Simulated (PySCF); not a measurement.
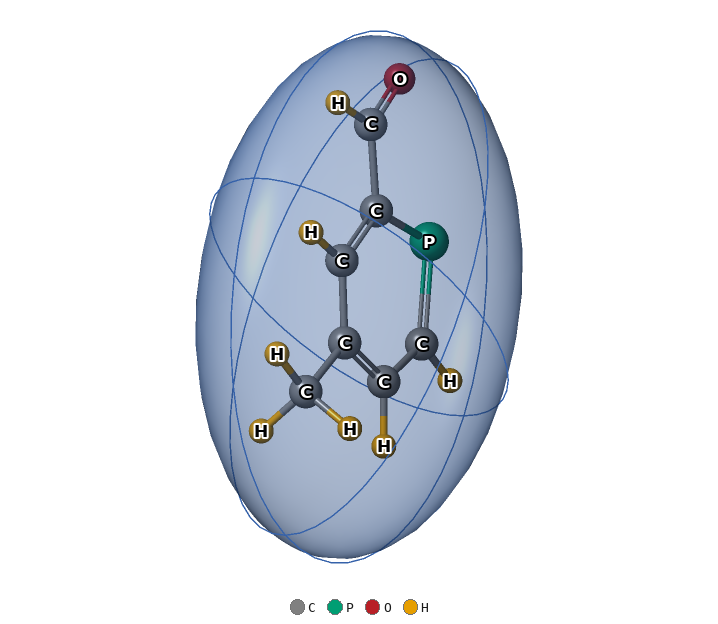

The ellipsoid shows the static dipole polarisability: its half-axes are proportional to the principal values. Computed geometry: GFN2-xTB optimisation. No frequency run is at hand to confirm it as a minimum. Computed with CAM-B3LYP/def2-SVPD (PySCF 2.14.0).

Give the principal values, the mean and the anisotropy.

Principal values 64.8, 119.5, 144.4 bohr³; mean 109.6 bohr³ (16.24 Å³); anisotropy 70.6 bohr³, so the longest axis is 2.23 times the shortest.

The geometry is semi-empirical. Around P such bond lengths and angles can be off by a tenth of an ångström or more and by several degrees, and values that hang on the shape move with them.

Time and hardware: the TDDFT CAM-B3LYP/def2-SVPD run behind this (16 atoms in its input) took 2.1 min on one thread of Arm Neoverse N1, with a peak memory of 1.1 GiB. The host was shared, so the time is rough.
